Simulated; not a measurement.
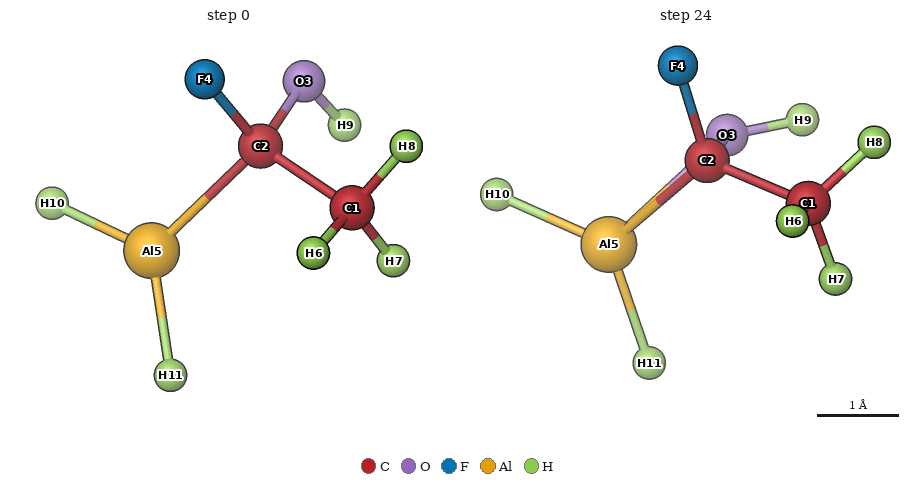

The structure of C$_{2}$H$_{6}$AlFO (coarse preliminary run) before (left) and after (right) a relaxation, at one scale.

A ball-and-stick model, seen at a tilt.

The start comes from a force field.

These are results of an electronic-structure code, RKS PBE-D4/def2-SVP, not measurements.

Input file:
```yaml
crystal:
  periodic: [false, false, false]
  atoms:
    - {symbol: C, position_ang: [-0.867300, -0.630900, 0.787300]}
    - {symbol: C, position_ang: [-0.010500, 0.537000, 0.277800]}
    - {symbol: O, position_ang: [1.063200, 0.697800, 1.119400]}
    - {symbol: F, position_ang: [-0.652600, 1.731100, 0.265500]}
    - {symbol: Al, position_ang: [0.605900, 0.188200, -1.627300]}
    - {symbol: H, position_ang: [-1.817800, -0.649200, 0.130200]}
    - {symbol: H, position_ang: [-0.351100, -1.555900, 0.767400]}
    - {symbol: H, position_ang: [-1.204700, -0.356500, 1.808700]}
    - {symbol: H, position_ang: [1.614800, -0.135700, 1.157300]}
    - {symbol: H, position_ang: [1.540700, 1.257900, -2.327500]}
    - {symbol: H, position_ang: [0.144800, -1.140700, -2.338200]}
basis:
  gaussian: {orbitals: def2-SVP}
hamiltonian: {xc: pbe, dispersion: d4}
relax: {f_tol: 0.03, max_steps: 200}
```

Command:
```bash
dft run in.yaml --threads 4 --pin off --events-out ev --progress --plain --max-ram 10444MiB
```

### Describe what moved and what it gained.

The energy falls by 77.2 kJ/mol in 21 accepted moves (24 points after the start). Largest force component: 2.9 eV/Å at the start, 0.011 eV/Å at the end. The line search rejected the trial steps at points 15, 18, 21 of the run, counted from 0. The largest moves after the best rigid fit, 0.82 Å, are those of O3 and H11. By element the largest moves are O 0.82 Å, H 0.82 Å, C 0.31 Å, F 0.26 Å, Al 0.19 Å. Among the contacts that change: O3–Al5 2.831 → 2.013 Å, C2–O3 1.374 → 1.487 Å, C1–H6 1.156 → 1.107 Å, C1–H7 1.059 → 1.107 Å. Bond angles that change, for instance: O3–C2–Al5 110.9° → 68.8°, F4–C2–Al5 106.6° → 123.5°, C1–C2–Al5 110.5° → 125.4°. Among other motions, groups turn about C2–O3 by about 85°. Cost: 33 s on 4 threads of Arm Neoverse V1, on a shared host.
